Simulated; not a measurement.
C$_{3}$H$_{10}$GeO (SMILES CC(C)[O][GeH3])

```xyz
15

C    -0.8655   -1.2128   -0.0635
C     0.1215   -0.1990    0.4856
C     1.3064   -0.8655    1.1511
O     0.6332    0.6309   -0.5445
Ge   -0.3804    1.9104   -1.2497
H    -1.7292   -0.7240   -0.5218
H    -0.3816   -1.8318   -0.8233
H    -1.2352   -1.8642    0.7321
H    -0.3949    0.4243    1.2339
H     2.0000   -0.1150    1.5337
H     1.8395   -1.4877    0.4278
H     0.9815   -1.4973    1.9811
H     0.6067    2.8358   -1.9682
H    -1.4007    1.3190   -2.2416
H    -1.1231    2.6263   -0.1032
```

Geometry: PBE0-D4/def2-TZVP.

These are results of an electronic-structure code, RKS PBE0-D4/def2-TZVPP, not measurements.

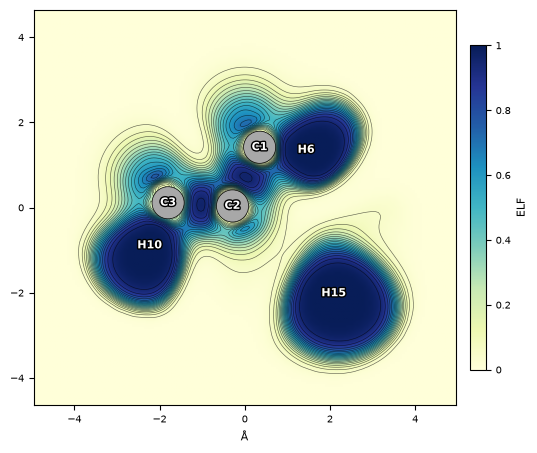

Figure 1. ELF on the plane of atoms C1, C2 and C3. Grey discs cover the atomic cores.

Read the bonding off the picture.

Answer. The section cuts through C and H sites. C–C (1.51 Å): the ELF peaks at about 0.95 between the atoms, as expected for a covalent bond. C–H (1.09 Å): the ELF climbs to about 1 towards the hydrogen, as it does in any bond to H: an ordinary covalent bond to hydrogen.

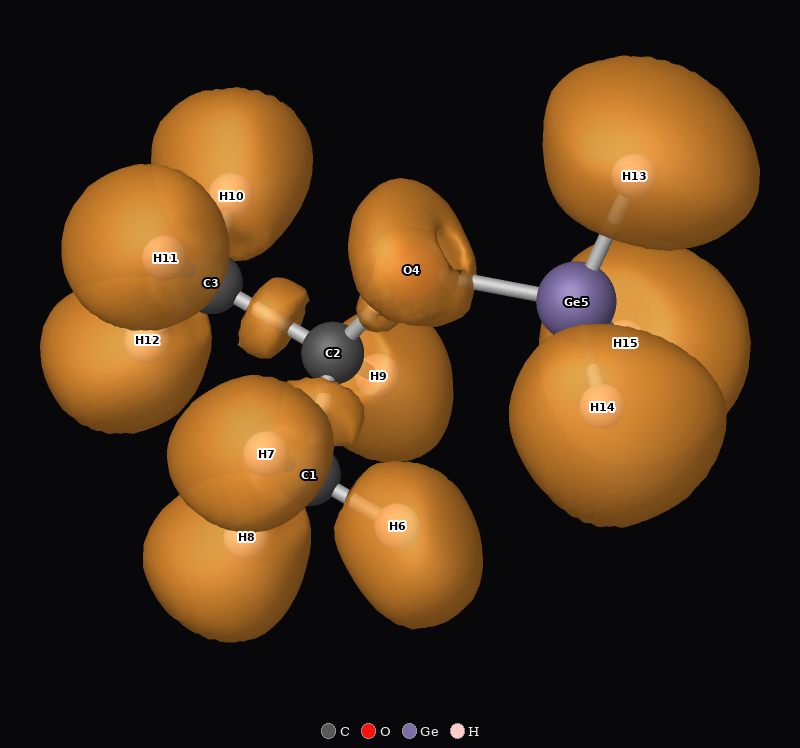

Figure 2. Isosurface of the ELF at 0.8 (orange), seen at a tilt. Core shells and regions of very low density are left out.

Where are the electrons localised?

Answer. The surface consists of two regions between bonded C–C atoms (shared pairs), ten regions around hydrogen nuclei and one region on O in which the atom's valence shell and bonds are merged. Profiles from the grid: C–O (1.42 Å): the ELF peaks at about 0.85 between the atoms; a shared but strongly polarised pair.

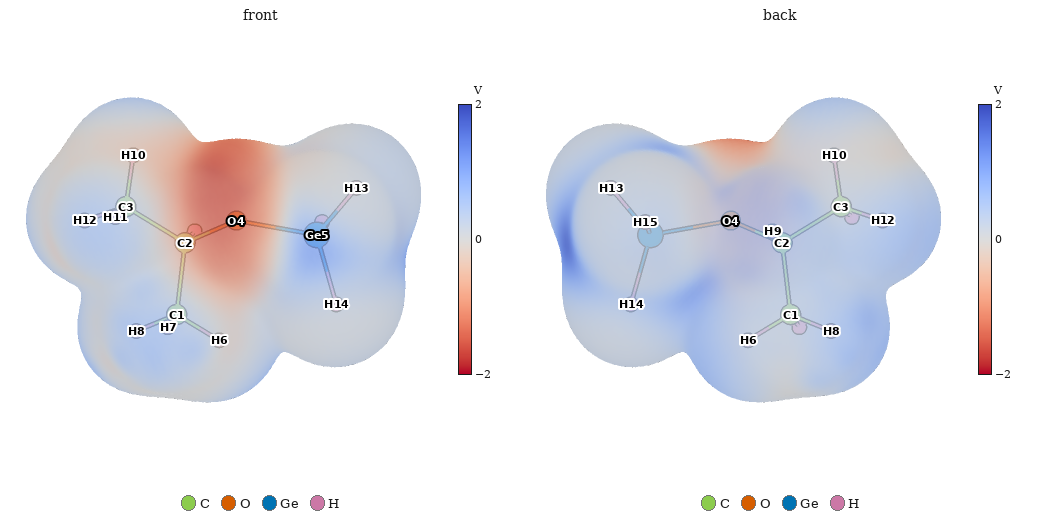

Figure 3. The molecular electrostatic potential painted on the density surface at 0.002 e/bohr³, seen from the front and from behind; red is negative and blue positive.

Which sites attract a positive test charge, and which a negative one?

Answer. A positive charge is drawn to the negative regions and a negative charge to the positive ones. The most negative region (about −1.5 V) lies over O4, the most positive (about +1.4 V) over Ge5. O4 is a likely acceptor of a hydrogen bond.

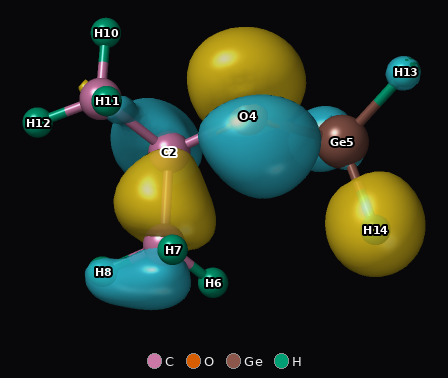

Figure 4. The HOMO at ±0.1 Å⁻³ᐟ² (yellow and cyan are the two phases), seen at a tilt.

Where does this orbital lie, and at what energy?

Answer. By Hirshfeld shares it lies mainly on O4 (about 55 %), C2 (about 10 %), C1 (about 10 %) and Ge5 (about 10 %). Its energy is −7.66 eV.

Time and hardware: the PBE0-D4/def2-TZVPP single point behind this (15 atoms in its input) took 5.5 s (wall time) on 4 threads of Arm Neoverse V1. Command: `dft run in.yaml --threads 4 --pin off --events-out ev --progress --plain --max-ram 11315MiB`. The host was shared, so the time is rough. The program was a development build.
